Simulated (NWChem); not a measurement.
# ZnH2O (SMILES [OH][ZnH]) at M05/6-311+G(d,p)/LANL2DZ (density fitting with weigend coulomb fitting, core potential)

What is the energy change on altering one bond length of ZnH2O at M05/6-311+G**/LANL2DZ (density fitting with weigend coulomb fitting, core potential)? 

The results are computed with NWChem 7.3.0.

**1. The molecule**

ZnH2O: 4 atoms, total charge 0, spin state singlet. As SMILES, `[OH][ZnH]`. The shape is that of a PBE0-D4/def2-TZVP optimisation.

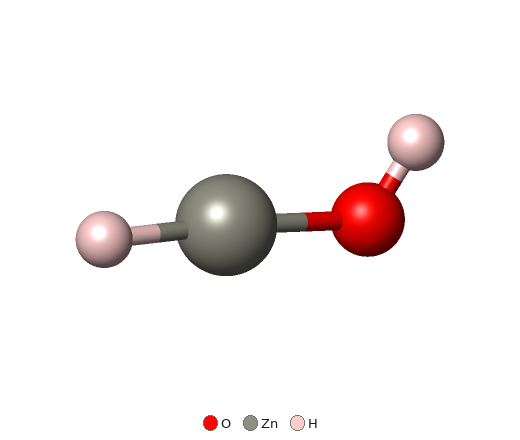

Viewed from a chosen angle; oxygen red, zinc grey, hydrogen pink.

**2. Energy and one-electron properties at M05/6-311+G(d,p)/LANL2DZ (density fitting with weigend coulomb fitting, core potential)**

h2ozn.nw reads:

```
start h2ozn
memory total 2200 mb
charge 0
geometry noautosym nocenter
  zmatrix
    O
    Zn 1 1.774383
    H 1 0.95769 2 117.79225
    H 2 1.514187 3 163.14413 1 -179.99421
  end
end
basis spherical bse
  * library 6-311+G** except Zn
  Zn library LANL2DZ
end
ecp bse
  Zn library LANL2DZ
end
basis "cd basis" spherical
  * library "weigend coulomb fitting"
end
dft
  xc m05
  grid medium
  iterations 100
  mulliken
  print low
end
property
  octupole
  quadrupole
end
task dft property
```

Launch:

```sh
nwchem h2ozn.nw > h2ozn.out
```

Output:

```text
[...]
 d= 0,ls=0.0,diis     1   -142.0568058319 -1.83D+02  2.19D-02  9.51D-01     0.6
[...]
 d= 0,ls=0.0,diis     8   -142.1498992508 -2.92D-09  1.18D-06  5.43D-09     3.3
         Total DFT energy =     -142.149899250773
      One electron energy =     -306.800851315024
           Coulomb energy =      141.897586216164
    Exchange-Corr. energy =      -18.588037762592
 Nuclear repulsion energy =       41.341403610680
[...]
      Total Density - Mulliken Population Analysis
     ---------------------------------------------
    Atom       Charge   Shell Charges
 -----------   ------   -------------------------------------------------------
    1 O    8     8.94   1.09  0.91  0.96  0.99  2.08  0.89  1.77 -0.03  0.28  0.01
    2 Zn  12    11.14   0.48  0.22  0.44  0.04  8.00  1.96
    3 H    1     0.74   0.27  0.33  0.07  0.07
    4 H    1     1.19   0.24  0.57  0.37  0.01
[...]
```

Wall time 3.9 s (1 thread of Intel Xeon 6975P-C (Granite Rapids), shared host); peak memory 0.13 GiB.

Atomic charges (e):

| atom | Mulliken | Löwdin |
| --- | --- | --- |
| O1 | -0.940 | -0.700 |
| Zn2 | +0.860 | +0.840 |
| H3 | +0.260 | +0.080 |
| H4 | -0.190 | -0.210 |

**3. The distorted shape at the same level**

h2ozn.nw reads:

```
start h2ozn
title "H2OZn properties"
memory total 2200 mb

geometry units angstroms noautosym nocenter noautoz
O      0.400010    -1.113290     0.608280
Zn     0.089610     0.456310    -0.158820
H     -0.288390    -1.777390     0.560880
H     -0.095300     1.963200    -0.843900
end

basis spherical bse
* library 6-311+G** except Zn
Zn library LANL2DZ
end

ecp bse
Zn library LANL2DZ
end

basis "cd basis" spherical
* library "weigend coulomb fitting"
end

dft
xc m05
grid medium
iterations 100
mulliken
end

property
octupole
quadrupole
end

task dft property
```

Launch:

```sh
nwchem h2ozn.nw > h2ozn.out
```

Output:

```text
[...]
          Wavefunction type:  closed shell.
          No. of atoms     :     4
          No. of electrons :    22
[...]
          Charge           :     0
          Spin multiplicity:     1
[...]
          AO basis - number of functions:    52
[...]
              XC Information
              --------------
                          M05 Method XC Functional
                     Hartree-Fock (Exact) Exchange  0.280
                   M05 metaGGA Exchange Functional  0.720
                         M05 Correlation Potential  1.000
[...]
 d= 0,ls=0.0,diis     1   -142.0575260375 -1.83D+02  2.22D-02  9.25D-01     0.7
[...]
 d= 0,ls=0.0,diis     8   -142.1498099045 -7.99D-09  3.00D-06  4.38D-08     3.4
         Total DFT energy =     -142.149809904470
      One electron energy =     -305.904896802067
           Coulomb energy =      141.425461047684
    Exchange-Corr. energy =      -18.568713093432
 Nuclear repulsion energy =       40.898338943345
[...]
      Total Density - Mulliken Population Analysis
     ---------------------------------------------
    Atom       Charge   Shell Charges
 -----------   ------   -------------------------------------------------------
    1 O    8     8.93   1.09  0.91  0.96  0.99  2.08  0.89  1.77 -0.03  0.27  0.01
    2 Zn  12    11.16   0.46  0.23  0.47  0.04  8.01  1.96
    3 H    1     0.74   0.27  0.33  0.07  0.07
    4 H    1     1.17   0.22  0.54  0.41  0.01
[...]
```

It took 3.9 s on 1 thread of Intel Xeon 6975P-C (Granite Rapids), shared host; peak memory 0.13 GiB.

Atomic charges (e):

| atom | Mulliken | Löwdin |
| --- | --- | --- |
| O1 | -0.930 | -0.700 |
| Zn2 | +0.840 | +0.810 |
| H3 | +0.260 | +0.080 |
| H4 | -0.170 | -0.190 |

**4. Results**

Level: M05/6-311+G**/LANL2DZ (density fitting with weigend coulomb fitting, core potential).

| quantity | value |
| --- | --- |
| first shape: total energy | -142.14990 Eh |
| distorted shape: total energy | -142.14981 Eh |
| distorted shape: dipole moment | 1.80 D |
| distorted shape: HOMO energy | -8.11 eV |
| distorted shape: LUMO energy | -0.72 eV |
| distorted shape: HOMO–LUMO gap | 7.40 eV |
| energy change with the Zn2–H4 bond stretched from 1.514 to 1.666 Å | 0.002 eV |

**Reading.** With the Zn2–H4 bond stretched from 1.514 to 1.666 Å the energy rises by 0.00 eV (0.2 kJ/mol). The first shape isn't relaxed at this level, so the change isn't measured from a minimum. Mulliken charges (first shape) run from -0.94 on O1 to +0.86 on Zn2; in a basis this large or diffuse they mean little. Mulliken charges (distorted shape) run from -0.93 on O1 to +0.84 on Zn2; in a basis this large or diffuse they mean little.
